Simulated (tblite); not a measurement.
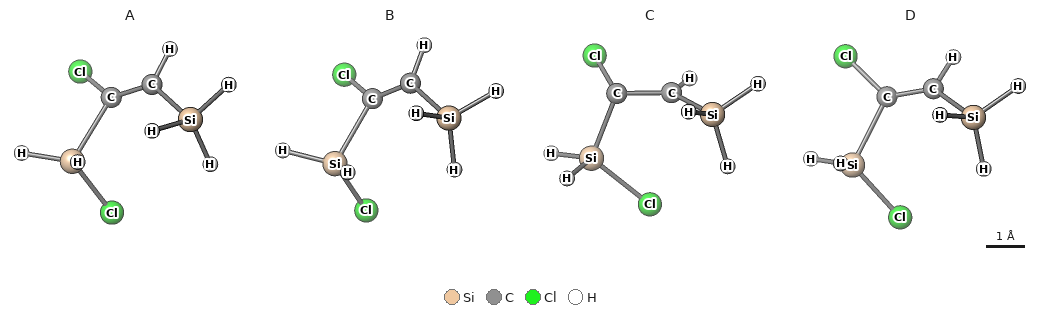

4 geometries from one relaxation of C$_{2}$H$_{6}$Cl$_{2}$Si$_{2}$ (charge +1, multiplicity 2), in shuffled order. The picture is a ball-and-stick view, seen at a tilt.

Theory: tblite, GFN2-xTB geometry optimisation, gas phase. 

**Order the frames from highest to lowest energy.**

C, D, A, B. They are steps 0, 30, 77, 147, at +1.710 eV, +0.109 eV, +0.025 eV relative to the last. The atom that moves furthest after the best rigid fit is an H atom (1.24 Å). Largest moves by element: H 1.24 Å, Cl 0.95 Å, C 0.86 Å, Si 0.18 Å. Some distances before and after: C–C 1.461 → 1.303 Å, C–Si 1.897 → 2.038 Å, Cl–Si 2.093 → 1.976 Å, C–Si 1.842 → 1.940 Å. Bond angles that change, for instance: C–C–Cl 106.6° → 132.0°, C–C–Si 111.0° → 123.0°, C–Si–H 113.0° → 101.9°. Among other motions, groups turn about C–Si by about 55°. After 147 geometry steps the energy has fallen by 1.710 eV. Cost: 1 s on 1 thread of Arm Neoverse V2, with other jobs on the host.
